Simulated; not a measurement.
## Frequency calculation, with input and output: CHN

- system: CHN (hydrogen isocyanide)
- method: MP2/cc-pVTZ, RHF

The geometry was optimised with MP2/cc-pVTZ. Figures and captions count atoms from 1; the log counts them from 0 in places.

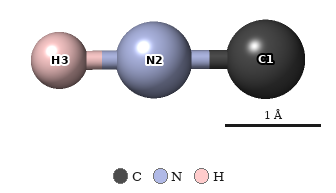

Fig. 1: The structure as given in the input (ball-and-stick view, seen on its broad side; atoms are numbered from 1 in the order of the input).

The input
```yaml
crystal:
  periodic: [false, false, false]
  atoms:
    - {symbol: C, position_ang: [-0.628066, 0.890064, -0.243319]}
    - {symbol: "N", position_ang: [0.033938, -0.047718, 0.013175]}
    - {symbol: H, position_ang: [0.594129, -0.842346, 0.230144]}
basis:
  gaussian: {orbitals: cc-pVTZ}
correlation: {method: mp2}
phonons: {temperatures: {t_min: 298.15, t_max: 298.15, t_step: 1}}
```

Launch command:
```bash
dft run run.yaml --threads 1 --pin off --max-ram 3480MiB --events-out events.jsonl --progress --plain --runs-dir runs
```

The program's output
```
Functional definition: HF
  name "HF"
  exchange = exact_x
  correlation = 0
these checks for a lower state are left out or cut short: cluster_reference
512 factors; integrals over basis functions are off by at most 2.6e-4 eV
mean field evaluation 1: about -2526.6954 eV, gradient 2.2e1 eV
mean field evaluation 2: about -2526.6960 eV, gradient 2.2e1 eV
mean field evaluation 4: about -2527.6760 eV, gradient 3.2e0 eV
mean field evaluation 8: about -2527.7026 eV, gradient 5.1e-3 eV
mean field -2527.70260369 eV, -92.8913573474 hartree, gradient 5.8e-6 eV, S^2 0.000000; 0 other end points of the search recorded, 0 dependent functions left out
2 core orbitals not correlated: weight in the atoms' cores, before any rotation towards them, 1.000 or more for the frozen orbitals, at most 0.000 for the correlated occupied ones
reference -2527.70260369 eV, -92.8913573474 hartree; 5, 5 occupied and 67, 67 virtual orbitals, 512 factors
second order -9.07809429 eV of doubles, -0.00000000 eV of singles
the calculation of the forces begins
these checks for a lower state are left out or cut short: starts, cluster_reference, orbital_swaps, neighbouring_geometries, increment
512 factors; integrals over basis functions are off by at most 2.5e-4 eV
mean field evaluation 16: about -2527.7079 eV, gradient 2.1e-2 eV
mean field -2527.70792991 eV, -92.8915530822 hartree, gradient 1.1e-6 eV, S^2 0.000000; 0 other end points of the search recorded, 0 dependent functions left out
[... from here on the field's lines of each further geometry are left out, up to the last ...]
2 core orbitals not correlated: weight in the atoms' cores, before any rotation towards them, 1.000 or more for the frozen orbitals, at most 0.000 for the correlated occupied ones
reference -2527.70153009 eV, -92.8913178931 hartree; 5, 5 occupied and 67, 67 virtual orbitals, 512 factors
second order -9.07911627 eV of doubles, -0.00000000 eV of singles
the calculation of the forces begins
these checks for a lower state are left out or cut short: starts, cluster_reference, orbital_swaps, neighbouring_geometries, increment
512 factors; integrals over basis functions are off by at most 2.5e-4 eV
mean field evaluation 128: about -2527.7036 eV, gradient 3.0e-5 eV
mean field -2527.70357018 eV, -92.8913928651 hartree, gradient 1.1e-6 eV, S^2 0.000000; 0 other end points of the search recorded, 0 dependent functions left out
2 core orbitals not correlated: weight in the atoms' cores, before any rotation towards them, 1.000 or more for the frozen orbitals, at most 0.000 for the correlated occupied ones
reference -2527.70357018 eV, -92.8913928651 hartree; 5, 5 occupied and 67, 67 virtual orbitals, 512 factors
second order -9.07707689 eV of doubles, -0.00000000 eV of singles
the calculation of the forces begins
Total energy: -2536.78069798 eV, -93.2249711591 hartree
Atom 0 at    -0.628066     0.890064    -0.243319 Å, force     0.000333     0.000181     0.000176 eV/Å
Atom 1 at     0.033938    -0.047718     0.013175 Å, force    -0.000732    -0.000386    -0.000386 eV/Å
Atom 2 at     0.594129    -0.842346     0.230144 Å, force     0.000399     0.000205     0.000210 eV/Å
Dipole moment:     0.382450    -0.542215     0.148149 e Å
Vibrations: 502.91 502.92 2024.61 3836.45 cm⁻¹, zero-point energy 0.425692 eV
Checks for a lower state left out: cluster_reference
```

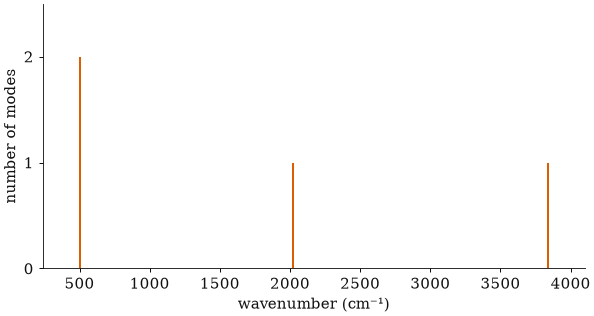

Fig. 2: Harmonic vibrational wavenumbers from the force constants; neighbouring modes closer than 15 cm⁻¹ are counted in one stick. 4 modes from 503 to 3836 cm⁻¹, none imaginary.

Summary

```csv
quantity,value
outcome,converged
total energy,−93.224971 hartree
SCF energy,−92.891357 hartree
MP2 energy,−93.224971 hartree
correlation energy,−0.333614 hartree
basis functions,74
largest force,0.001 eV/Å
SCF solution under orbital rotations,stable
zero-point energy,0.015644 hartree
"wavenumbers, lowest and highest",503 and 3836 cm⁻¹
hardware,"1 thread of Arm Neoverse V2, 24 GiB of memory available, shared host"
wall time,7.5 s
peak memory,0.12 GiB
```
